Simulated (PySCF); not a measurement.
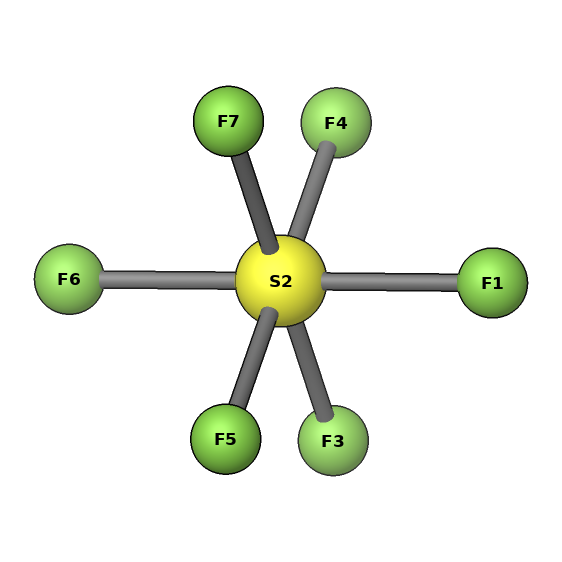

The atoms are numbered. The computed structure is the end point of a PBE0-D3(BJ)/def2-SVP optimisation. No frequency run is at hand to confirm it as a minimum.

Give these bond angles: F1–S2–F3.

```tsv
angle	degrees
F1–S2–F3	89.9
```

Timing: the PBE0-D3(BJ)/def2-SVP geometry optimisation behind this (7 atoms in its input) needed 51 s of wall time on one thread (processor not recorded).
